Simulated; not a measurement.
# Si2GeO6: what a guessed cell relaxes into, part 2 of 3

Where does this trial cell of Si2GeO6 go when cell and atoms are let free?

DFT PBE, scalar-relativistic, plane waves, PAW. Earlier steps stand in the parts before.

**3. A loose first relaxation**

input.yaml reads:

```yaml
crystal:
  lattice:
    - [2.39583568, -4.14970913, 0.0]
    - [2.39583568, 4.14970913, 0.0]
    - [0.0, 0.0, 5.23304658]
  atoms:
    - { symbol: Si, position: [0.5, 0.0, 0.16666667] }
    - { symbol: Si, position: [0.0, 0.5, 0.83333333] }
    - { symbol: Ge, position: [0.5, 0.5, 0.5] }
    - { symbol: O, position: [0.41549999, 0.20774999, 0.33333333] }
    - { symbol: O, position: [0.20774999, 0.41549999, 0.66666667] }
    - { symbol: O, position: [0.79225001, 0.20774999, 0.0] }
    - { symbol: O, position: [0.58450001, 0.79225001, 0.33333333] }
    - { symbol: O, position: [0.79225001, 0.58450001, 0.66666667] }
    - { symbol: O, position: [0.20774999, 0.79225001, 0.0] }
basis:
  ecutwfc: 420
kpoints:
  mp_grid: { grid: [6, 6, 4] }
hamiltonian:
  xc: pbe
scf:
  occupations: { method: gaussian, width: 0.1 }
  lower_state_search: "off"
output:
  forces: true
  stress: true
  eigenvalues: true
relax:
  adjacent_minimum: "off"
  f_tol: 0.04
  max_steps: 70
  cell: { stress_tol: 0.4 }
```

The run is started by

```sh
$ dft run input.yaml --threads 1 --pin off --max-ram 2560MiB --backend cpu --events-out ev --progress --plain --runs-dir out
```

The log of the run:

```text
Warning: RAYON_NUM_THREADS=1 ignored (pool sized by the plan → 1); use --threads N
Engine: dft, x86_64-unknown-linux-gnu
Pseudopotentials: kind: paw
Pseudopotential: Si, paw, valence charge 4, recommended cutoff 420 eV (normal), Si.paw
Pseudopotential: Ge, paw, valence charge 14, recommended cutoff 420 eV (normal), Ge.paw
Pseudopotential: O, paw, valence charge 6, recommended cutoff 420 eV (normal), O.paw
Functional definition: PBE
  parameter kappa = 0.804
  parameter beta = 0.06672455060314922
  exchange = pbe_x(kappa = kappa, mu = beta*pi^2/3)
  correlation = pbe_c(beta = beta)
Crystal: 9 atoms, lattice volume = 104.054 Å³
Basis set: ecut = 420 eV, 2009 PW (Γ), exchange–correlation on 72×72×72 points (8 copies of the dense FFT grid, shifted against one another)
Bands: 38, of which v1, the nominal top of the filled ones, is band 29 counted from 1 (28 counted from 0)
Symmetry: 4 space group operations
Space group: C222 (ITA 21), of the structure as read, at distance tolerance 4.7e-5 Å
k-points: 39 of 144 (time reversal used)
Non-local potential: Si, projectors of the file, l = 0: 2, l = 1: 2, l = 2: 2
Non-local potential: Ge, projectors of the file, l = 0: 2, l = 1: 2, l = 2: 3, l = 3: 1
Non-local potential: O, projectors of the file, l = 0: 2, l = 1: 2, l = 2: 1
PAW form: soft (Blöchl's): semilocal exchange-correlation on the pseudo side does not see the compensation charge
PAW one-centre angular grid: Si, 110 points (default); XC on 64 Gauss nodes
PAW one-centre angular grid: Ge, 590 points (default); XC on 64 Gauss nodes
PAW one-centre angular grid: O, 110 points (default); XC on 64 Gauss nodes
Initial density: superposition of atomic densities (neutral atoms: chi_scale 0, normalization atom), corrected by the library's trained network
Initial wavefunctions: pseudopotential atomic-orbital guess
Functional: x = pbe(κ = 0.804, μ = 0.2195149727645171), c = pbe(β = 0.06672455060314922)
SCF iter   1: F=—  HF=-8970.951831 eV  |F-HF|=—  |Δ(HF+E_count)|=         —  Δρ=2.15e-3  dr2=3.24e-3  ethr=1.77e-3  ⟨swp⟩=6.8  Hψ=7548  notcnv=0  defer=7
preconditioner: auto → Resta (q_TF=auto, 2.475 Å⁻¹)  ε∞=2.8  [insulator: Δε(μ)=6.275 eV  Ē_g=20.918 eV  σ=0.100 eV  W_gap=1.00  n_scr=22 (ndim 8)  ℏωp=27.7 eV  f_vac=0.188  D(μ)=0.00/eV (n_scr^D=0)  ε∞_Penn≈2.8]
SCF iter   2: F=—  HF=-8970.953999 eV  |F-HF|=—  |Δ(HF+E_count)|=   2.17e-3  Δρ=1.06e-3  dr2=5.32e-4  ethr=5.59e-6  ⟨swp⟩=2.0  Hψ=2863  notcnv=0  defer=12
SCF iter   3: F=—  HF=-8970.954891 eV  |F-HF|=—  |Δ(HF+E_count)|=   8.92e-4  Δρ=3.10e-4  dr2=6.76e-5  ethr=9.17e-7  ⟨swp⟩=2.0  Hψ=2051  notcnv=0  defer=12
SCF iter   4: F=—  HF=-8970.954892 eV  |F-HF|=—  |Δ(HF+E_count)|=   5.85e-7  Δρ=7.14e-5  dr2=3.72e-6  ethr=1.17e-7  ⟨swp⟩=2.0  Hψ=2130  notcnv=0  defer=12
SCF iter   5: F=—  HF=-8970.954897 eV  |F-HF|=—  |Δ(HF+E_count)|=   5.52e-6  Δρ=2.24e-5  dr2=4.29e-7  ethr=6.41e-9  ⟨swp⟩=2.0  Hψ=2486  notcnv=0  defer=12
SCF iter   6: F=-8970.954898 eV  HF=-8970.954898 eV  |F-HF|=3.38e-8  |Δ(HF+E_count)|=   2.47e-7  Δρ=7.29e-6  dr2=3.75e-8  ethr=1.72e-10  ⟨swp⟩=11.4  Hψ=7659  notcnv=0
SCF 1 converged in 6 iterations: F = -8970.954898 eV  dr2 = 3.75e-8
relax step   1: F+E_penalty+E_count = -8970.95489772 eV  Δ(F+E_penalty+E_count) = +0.000e0 eV  max|allowed force component| = 6.317e0 eV/Å  Δτ_max = 0.0000 Å  P = +73.727 GPa  Ω = 104.054 Å³  (6 SCF iters, dr2 threshold 1.00e-7 eV, accepted)
Crystal: 9 atoms, lattice volume = 118.030 Å³
Basis set: ecut = 420 eV, 2317 PW (Γ), exchange–correlation on 72×72×72 points (8 copies of the dense FFT grid, shifted against one another)
Initial density: handed on by an earlier stage of this run
Initial wavefunctions: those handed on with the density
iter 1 solved again at ethr=2.66e-3 eV; its pass at ethr=3.10e-3 eV (dr2=1.54e0 eV) is discarded
SCF iter   1: F=—  HF=-8976.454443 eV  |F-HF|=—  |Δ(HF+E_count)|=         —  Δρ=3.79e-2  dr2=1.54e0  ethr=2.66e-3  ⟨swp⟩=1.3  Hψ=7729  notcnv=0
preconditioner: auto → Resta (q_TF=auto, 2.424 Å⁻¹)  ε∞=2.8  [insulator: Δε(μ)=5.262 eV  Ē_g=19.443 eV  σ=0.100 eV  W_gap=1.00  n_scr=22 (ndim 8)  ℏωp=26.0 eV  f_vac=0.263  D(μ)=0.00/eV (n_scr^D=0)  ε∞_Penn≈2.8]
SCF iter   2: F=—  HF=-8975.960478 eV  |F-HF|=—  |Δ(HF+E_count)|=   4.94e-1  Δρ=9.95e-3  dr2=1.14e-1  ethr=2.65e-3  ⟨swp⟩=3.2  Hψ=2878  notcnv=0  defer=1
SCF iter   3: F=—  HF=-8975.928338 eV  |F-HF|=—  |Δ(HF+E_count)|=   3.21e-2  Δρ=4.62e-3  dr2=3.16e-2  ethr=1.97e-4  ⟨swp⟩=1.4  Hψ=1986  notcnv=0  defer=13
SCF iter   4: F=—  HF=-8975.920702 eV  |F-HF|=—  |Δ(HF+E_count)|=   7.64e-3  Δρ=9.75e-4  dr2=1.21e-3  ethr=5.45e-5  ⟨swp⟩=2.6  Hψ=2629  notcnv=0  defer=16
SCF iter   5: F=—  HF=-8975.920957 eV  |F-HF|=—  |Δ(HF+E_count)|=   2.54e-4  Δρ=5.26e-4  dr2=2.53e-4  ethr=2.09e-6  ⟨swp⟩=2.0  Hψ=2532  notcnv=0  defer=16
SCF iter   6: F=—  HF=-8975.921084 eV  |F-HF|=—  |Δ(HF+E_count)|=   1.27e-4  Δρ=1.31e-4  dr2=1.50e-5  ethr=4.36e-7  ⟨swp⟩=2.0  Hψ=2441  notcnv=0  defer=29
SCF iter   7: F=—  HF=-8975.921118 eV  |F-HF|=—  |Δ(HF+E_count)|=   3.35e-5  Δρ=4.25e-5  dr2=1.58e-6  ethr=2.58e-8  ⟨swp⟩=2.0  Hψ=2535  notcnv=0  defer=32
SCF iter   8: F=-8975.921119 eV  HF=-8975.921119 eV  |F-HF|=1.56e-7  |Δ(HF+E_count)|=   1.38e-6  Δρ=1.54e-5  dr2=1.93e-7  ethr=1.55e-9  ⟨swp⟩=12.4  Hψ=7416  notcnv=0
SCF 2 converged in 8 iterations: F = -8975.921119 eV  dr2 = 1.93e-7
relax step   2: F+E_penalty+E_count = -8975.92111884 eV  Δ(F+E_penalty+E_count) = -4.966e0 eV  max|allowed force component| = 2.110e0 eV/Å  Δτ_max = 0.0443 Å  P = +27.431 GPa  Ω = 118.030 Å³  energy of the carried Pulay correction = -5.615e-2 eV  (8 SCF iters, dr2 threshold 9.00e-7 eV, accepted)
Crystal: 9 atoms, lattice volume = 128.162 Å³
Basis set: ecut = 420 eV, 2533 PW (Γ), exchange–correlation on 72×72×72 points (8 copies of the dense FFT grid, shifted against one another)
iter 1 solved again at ethr=8.46e-4 eV; its pass at ethr=3.10e-3 eV (dr2=4.91e-1 eV) is discarded
SCF iter   1: F=—  HF=-8977.182642 eV  |F-HF|=—  |Δ(HF+E_count)|=         —  Δρ=2.06e-2  dr2=4.87e-1  ethr=8.46e-4  ⟨swp⟩=1.5  Hψ=7400  notcnv=0
preconditioner: auto → Resta (q_TF=auto, 2.391 Å⁻¹)  ε∞=2.7  [insulator: Δε(μ)=4.886 eV  Ē_g=18.953 eV  σ=0.100 eV  W_gap=1.00  n_scr=22 (ndim 8)  ℏωp=25.0 eV  f_vac=0.262  D(μ)=0.00/eV (n_scr^D=0)  ε∞_Penn≈2.7]
SCF iter   2: F=—  HF=-8977.028718 eV  |F-HF|=—  |Δ(HF+E_count)|=   1.54e-1  Δρ=5.65e-3  dr2=4.01e-2  ethr=8.40e-4  ⟨swp⟩=3.0  Hψ=2783  notcnv=0  defer=1
SCF iter   3: F=—  HF=-8977.017954 eV  |F-HF|=—  |Δ(HF+E_count)|=   1.08e-2  Δρ=2.63e-3  dr2=1.19e-2  ethr=6.92e-5  ⟨swp⟩=1.9  Hψ=2231  notcnv=0  defer=1
SCF iter   4: F=—  HF=-8977.014897 eV  |F-HF|=—  |Δ(HF+E_count)|=   3.06e-3  Δρ=4.90e-4  dr2=3.30e-4  ethr=2.05e-5  ⟨swp⟩=2.7  Hψ=2641  notcnv=0  defer=1
SCF iter   5: F=—  HF=-8977.015232 eV  |F-HF|=—  |Δ(HF+E_count)|=   3.35e-4  Δρ=4.13e-4  dr2=1.54e-4  ethr=5.69e-7  ⟨swp⟩=2.0  Hψ=2609  notcnv=0  defer=1
SCF iter   6: F=—  HF=-8977.015203 eV  |F-HF|=—  |Δ(HF+E_count)|=   2.82e-5  Δρ=5.59e-5  dr2=2.99e-6  ethr=2.65e-7  ⟨swp⟩=2.0  Hψ=2608  notcnv=0  defer=1
SCF iter   7: F=—  HF=-8977.015212 eV  |F-HF|=—  |Δ(HF+E_count)|=   8.46e-6  Δρ=2.98e-5  dr2=7.17e-7  ethr=1.55e-9  ⟨swp⟩=9.4  Hψ=7272  notcnv=0
SCF iter   8: F=-8977.015211 eV  HF=-8977.015211 eV  |F-HF|=1.88e-7  |Δ(HF+E_count)|=   5.92e-7  Δρ=8.65e-6  dr2=7.88e-8  ethr=1.24e-9  ⟨swp⟩=5.3  Hψ=6063  notcnv=0
SCF 3 converged in 8 iterations: F = -8977.015211 eV  dr2 = 7.88e-8
relax step   3: F+E_penalty+E_count = -8977.01521148 eV  Δ(F+E_penalty+E_count) = -1.094e0 eV  max|allowed force component| = 8.836e-1 eV/Å  Δτ_max = 0.0160 Å  P = +6.435 GPa  Ω = 128.162 Å³  energy of the carried Pulay correction = -9.265e-2 eV  (8 SCF iters, dr2 threshold 9.00e-7 eV, accepted)
[... from here on, the SCF cycles and remarks between the steps are left out ...]
relax step   4: F+E_penalty+E_count = -8977.12259307 eV  Δ(F+E_penalty+E_count) = -1.074e-1 eV  max|allowed force component| = 4.202e-1 eV/Å  Δτ_max = 0.0169 Å  P = +0.653 GPa  Ω = 131.416 Å³  energy of the carried Pulay correction = -1.037e-1 eV  (6 SCF iters, dr2 threshold 9.00e-7 eV, accepted)
relax step   5: F+E_penalty+E_count = -8977.14824629 eV  Δ(F+E_penalty+E_count) = -2.565e-2 eV  max|allowed force component| = 2.120e-1 eV/Å  Δτ_max = 0.0185 Å  P = -0.652 GPa  Ω = 131.864 Å³  energy of the carried Pulay correction = -1.052e-1 eV  (6 SCF iters, dr2 threshold 9.00e-7 eV, accepted)
relax step   6: F+E_penalty+E_count = -8977.19340683 eV  Δ(F+E_penalty+E_count) = -4.516e-2 eV  max|allowed force component| = 5.471e-2 eV/Å  Δτ_max = 0.0627 Å  P = +0.189 GPa  Ω = 130.012 Å³  energy of the carried Pulay correction = -9.898e-2 eV  (7 SCF iters, dr2 threshold 9.00e-7 eV, accepted)
relax step   7: F+E_penalty+E_count = -8977.19590655 eV  Δ(F+E_penalty+E_count) = -2.500e-3 eV  max|allowed force component| = 1.047e-1 eV/Å  Δτ_max = 0.0092 Å  P = -0.004 GPa  Ω = 130.023 Å³  energy of the carried Pulay correction = -9.902e-2 eV  (5 SCF iters, dr2 threshold 8.25e-7 eV, accepted)
relax step   8: F+E_penalty+E_count = -8977.19619253 eV  Δ(F+E_penalty+E_count) = -2.860e-4 eV  max|allowed force component| = 2.657e-3 eV/Å  Δτ_max = 0.0019 Å  P = +0.010 GPa  Ω = 130.023 Å³  energy of the carried Pulay correction = -9.902e-2 eV  (4 SCF iters, dr2 threshold 6.85e-7 eV, accepted)
relax step   9: F+E_penalty+E_count = -8977.53781290 eV  Δ(F+E_penalty+E_count) = -3.416e-1 eV  max|allowed force component| = 1.871e-2 eV/Å  Δτ_max = 0.0000 Å  P = +3.514 GPa  Ω = 130.023 Å³  stress off target by 3.65e0 GPa  SCF on the basis re-selected at this cell (its energy is not comparable with the rows above)  (7 SCF iters)
relax step  10: F+E_penalty+E_count = -8977.56770867 eV  Δ(F+E_penalty+E_count) = -2.990e-2 eV  max|allowed force component| = 1.741e-2 eV/Å  Δτ_max = 0.0247 Å  P = +0.570 GPa  Ω = 133.273 Å³  energy of the carried Pulay correction = -1.235e-2 eV  (6 SCF iters, dr2 threshold 9.00e-7 eV, accepted)
relax step  11: F+E_penalty+E_count = -8977.56580726 eV  Δ(F+E_penalty+E_count) = +1.901e-3 eV  max|allowed force component| = 4.742e-3 eV/Å  Δτ_max = 0.0076 Å  P = -0.051 GPa  Ω = 134.050 Å³  energy of the carried Pulay correction = -1.570e-2 eV  (5 SCF iters, dr2 threshold 9.00e-7 eV, accepted)
iter 1 solved again at ethr=7.00e-8 eV; its pass at ethr=3.10e-3 eV (dr2=4.06e-5 eV) is discarded
SCF iter   1: F=—  HF=-8977.569446 eV  |F-HF|=—  |Δ(HF+E_count)|=         —  Δρ=5.36e-4  dr2=2.35e-5  ethr=7.00e-8  ⟨swp⟩=3.2  Hψ=11445  notcnv=0
preconditioner: auto → Resta (q_TF=auto, 2.373 Å⁻¹)  ε∞=2.7  [insulator: Δε(μ)=4.463 eV  Ē_g=18.669 eV  σ=0.100 eV  W_gap=1.00  n_scr=22 (ndim 8)  ℏωp=24.4 eV  f_vac=0.239  D(μ)=0.00/eV (n_scr^D=0)  ε∞_Penn≈2.7]
SCF iter   2: F=—  HF=-8977.578730 eV  |F-HF|=—  |Δ(HF+E_count)|=   9.28e-3  Δρ=2.65e-4  dr2=6.49e-6  ethr=4.05e-8  ⟨swp⟩=2.0  Hψ=2415  notcnv=0
SCF iter   3: F=—  HF=-8977.581593 eV  |F-HF|=—  |Δ(HF+E_count)|=   2.86e-3  Δρ=1.14e-4  dr2=9.37e-7  ethr=1.12e-8  ⟨swp⟩=2.0  Hψ=2018  notcnv=0
SCF iter   4: F=—  HF=-8977.582211 eV  |F-HF|=—  |Δ(HF+E_count)|=   6.18e-4  Δρ=6.14e-6  dr2=3.27e-8  ethr=1.62e-9  ⟨swp⟩=2.0  Hψ=2411  notcnv=0
SCF iter   5: F=—  HF=-8977.582211 eV  |F-HF|=—  |Δ(HF+E_count)|=   4.20e-8  Δρ=2.26e-6  dr2=5.94e-9  ethr=9.93e-12  ⟨swp⟩=7.4  Hψ=6757  notcnv=0
SCF iter   6: F=-8977.582211 eV  HF=-8977.582211 eV  |F-HF|=7.15e-10  |Δ(HF+E_count)|=   2.96e-8  Δρ=7.41e-7  dr2=8.37e-10  ethr=9.93e-12  ⟨swp⟩=4.4  Hψ=4948  notcnv=0
SCF 12 converged in 6 iterations: F = -8977.582211 eV  dr2 = 8.37e-10
relax step  12: F+E_penalty+E_count = -8977.58221119 eV  Δ(F+E_penalty+E_count) = -1.640e-2 eV  max|allowed force component| = 4.625e-3 eV/Å  Δτ_max = 0.0000 Å  P = -0.012 GPa  Ω = 134.050 Å³  stress off target by 4.70e-2 GPa  SCF on the basis re-selected at this cell (its energy is not comparable with the rows above)  (6 SCF iters)
basis re-selected at this cell: Δ(F+E_penalty+E_count) = -1.640e-2 eV, ΔP = +0.039 GPa vs the last step (what re-selecting the basis moved, of the pressure what is left beyond the Pulay correction that the steps carried, after the strain that the cell walked since its last selection, with what the two solves' SCF thresholds leave and, on support functions, any second-order correction that the steps lacked; it is no measure of the basis error at this ecutwfc). This SCF's stress stands 4.70e-2 GPa from its target on what of the cell is left free (relax.cell.stress_tol is 4.00e-1 GPa) and its largest allowed force component is 4.62e-3 eV/Å (relax.f_tol is 4.00e-2 eV/Å): within both
SCF converged after 6 iterations
Free energy (F): -8977.582211 eV
Harris-Foulkes:  -8977.582211 eV  (|F-HF|=7.15e-10)
Internal energy: -8977.582211 eV  (E = F + TS)
E sigma→0 (E₀):  -8977.582211 eV
Fermi energy:    3.919973 eV
--- Per-component energies (eV) ---
  E_band       = -454.363757
  E_kinetic    = 1264.050340
  E_local      = -6326.776247  (includes V_loc(G=0)·N_el)
  E_nonlocal   = 762.585113
  E_hartree    = 2559.330912
  E_xc         = -627.996085
  E_vxc        = -722.586274  (∫ρ·V_xc dr)
  E_paw        = -4006.605074  (= ΣΔE_a)
  E_vpaw       = -550.316157  (= ΣTr[D̂ρ^β])
  E_aug_tail   = 0.015857  (compensation charges beyond the density's cutoff)
  E_ewald      = -2602.187027
  E_smearing   = -0.000000  (= −TS)
  E_closure    = -0.000000  (closes the sum)
  Σ components = -8977.582211   (vs F -8977.582211, Δ=0.00e0)
--- Forces (eV/Å), atoms counted from 1 ---
  atom   1  Si    -0.00000000    -0.00000000    -0.00299775
  atom   2  Si    -0.00000000    -0.00000000     0.00299775
  atom   3  Ge     0.00000000     0.00000000    -0.00000000
  atom   4  O      0.00158232     0.00128441     0.00095816
  atom   5  O      0.00158232    -0.00128441    -0.00095816
  atom   6  O      0.00000000    -0.00462486    -0.00000000
  atom   7  O     -0.00158232    -0.00128441     0.00095816
  atom   8  O     -0.00158232     0.00128441    -0.00095816
  atom   9  O      0.00000000     0.00462486    -0.00000000
  max |Σ_I F_I| component: 3.82e-17 eV/Å
--- Stress (GPa, compression-positive) ---
       -0.046957       0.000000       0.000000
        0.000000      -0.005230      -0.000000
        0.000000      -0.000000       0.016528
  P = ⅓ Tr σ = -0.0119 GPa (-0.119 kbar)
--- Band table (eV; the first three rows and the last of 39) ---
  k-point 0: bands = ["-21.8086", "-21.7947", "-21.7567", "-21.5301", "-21.5204", "-17.3647", "-15.9921", "-15.7323", "-15.5178", "-15.1432", "-15.0717", "-6.9347", "-6.6179", "-3.8476", "-3.3411", "-3.3128", "-3.0577", "-0.9360", "-0.8963", "-0.6874", "-0.5777", "0.3045", "0.3464", "0.3579", "0.5819", "0.9431", "1.2526", "1.3094", "1.6330", "6.1507", "9.7869", "9.9245", "10.4601", "10.6478", "10.8361", "11.8971", "12.9589", "13.8435"]
  k-point 1: bands = ["-21.8086", "-21.7950", "-21.7568", "-21.5301", "-21.5203", "-17.2543", "-16.4307", "-15.5178", "-15.3714", "-15.1460", "-15.0674", "-7.6634", "-5.6358", "-3.8946", "-3.6237", "-3.5662", "-2.6818", "-0.9794", "-0.7952", "-0.5219", "-0.4507", "0.0931", "0.1628", "0.2292", "0.3304", "0.9073", "1.2263", "1.5611", "1.6710", "6.6358", "9.3175", "10.1305", "10.5139", "10.8357", "11.1129", "11.9206", "12.8616", "13.2715"]
  k-point 2: bands = ["-21.8086", "-21.7952", "-21.7568", "-21.5301", "-21.5203", "-17.0087", "-16.8325", "-15.5178", "-15.1816", "-15.1485", "-15.0635", "-7.9947", "-4.8176", "-4.0544", "-3.9390", "-3.7670", "-2.4331", "-0.9792", "-0.6340", "-0.3631", "-0.2478", "-0.1758", "-0.0966", "-0.0423", "0.2950", "0.7558", "1.3823", "1.6616", "1.6788", "7.3186", "8.7189", "10.1295", "10.7365", "11.0145", "11.7627", "11.9678", "12.4436", "12.6948"]
  k-point 38: bands = ["-21.8129", "-21.7893", "-21.7623", "-21.5301", "-21.5201", "-16.9813", "-16.3532", "-15.7537", "-15.5251", "-15.2446", "-15.1174", "-6.5833", "-6.1478", "-4.5377", "-3.6174", "-3.0100", "-2.8363", "-1.2202", "-1.1946", "-0.5007", "-0.2695", "-0.2591", "0.2964", "0.4216", "0.7883", "0.7997", "1.3060", "1.4353", "1.4515", "7.8175", "9.7357", "10.0520", "10.5659", "10.8560", "11.7593", "11.9197", "12.3572", "12.6734"]
--- Relaxed structure (10 steps of the walk, 10 accepted, 2 SCFs on fresh bases) ---
  F+E_penalty+E_count = -8977.58221119 eV   max|allowed force component| = 4.625e-3 eV/Å   (the final SCF, on the basis selected at the relaxed cell)
  cell:  # Å, volume = 134.0500 Å³
    - [2.5852553510126977, -4.5531652413332555, -4.004446072455986e-33]
    - [2.5852553510126977, 4.5531652413332555, 4.151599035970271e-33]
    - [1.6070766432013663e-34, 5.142645258244372e-33, 5.694031692357369]
  atoms:
    - { symbol: Si, position: [0.5, -9.766163075451815e-35, 0.16391279210348852] }
    - { symbol: Si, position: [4.461791153180266e-34, 0.5, 0.8360872078965111] }
    - { symbol: Ge, position: [0.5, 0.5, 0.5] }
    - { symbol: O, position: [0.3964365470333466, 0.18679295816530533, 0.32616746812715636] }
    - { symbol: O, position: [0.18679295816530533, 0.3964365470333466, 0.6738325318728436] }
    - { symbol: O, position: [0.7819822661094021, 0.21801773389059775, -7.36653304875845e-20] }
    - { symbol: O, position: [0.6035634529666535, 0.8132070418346947, 0.32616746812715636] }
    - { symbol: O, position: [0.8132070418346947, 0.6035634529666535, 0.6738325318728436] }
    - { symbol: O, position: [0.21801773389059775, 0.7819822661094021, -7.36653304875845e-20] }
```

It took 1.8 min on 1 thread of Intel Xeon 6975P-C (Granite Rapids), shared host; peak memory 0.49 GiB.

Relaxation path:

```csv
step,energy from step 1 (eV/cell),largest force component (eV/Å),pressure (GPa),volume (Å³)
1,0.0000,6.3172,73.73,104.05
2,-4.9662,2.1096,27.43,118.03
3,-6.0603,0.8836,6.44,128.16
4,-6.1677,0.4202,0.65,131.42
5,-6.1933,0.2120,-0.65,131.86
6,-6.2385,0.0547,0.19,130.01
7,-6.2410,0.1047,0.00,130.02
8,-6.2413,0.0027,0.01,130.02
9,-6.5829,0.0187,3.51,130.02
10,-6.6128,0.0174,0.57,133.27
11,-6.6109,0.0047,-0.05,134.05
12,-6.6273,0.0046,-0.01,134.05
```

Step 1 is the start. Steps 9, 12 each repeat the geometry before them on a plane-wave basis chosen anew, so the energy can jump there without any move. The walk judges its steps with a correction for the finite basis (Pulay term) that this column leaves out, so accepted steps can climb here and lower ones be refused.

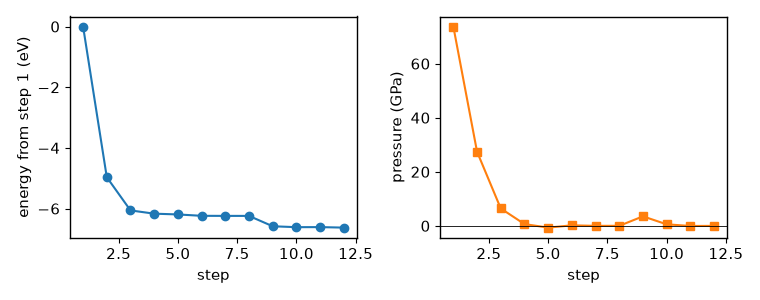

Energy and pressure along the relaxation.

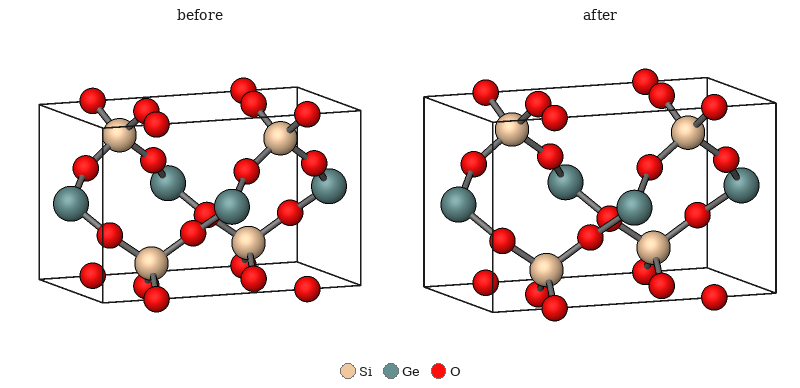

The structure before (left) and after (right) the relaxation, drawn at the same scale.

Lengths and angles in the start's conventional setting:

|  | before | after | change |
| --- | --- | --- | --- |
| a (Å) | 4.792 | 5.171 | +7.9 % |
| b (Å) | 8.299 | 9.106 | +9.7 % |
| c (Å) | 5.233 | 5.694 | +8.8 % |
| volume (Å³/atom) | 11.56 | 14.89 | +28.8 % |
| shortest distance (Å) | 1.523 | 1.621 | +6.4 % |
| space group (0.01 Å) | C222 | C222 | same |

Forces and stress were held to the start's 4 operations: a distortion of lower symmetry was not tested.

(Part 2 of 3 ends here.)
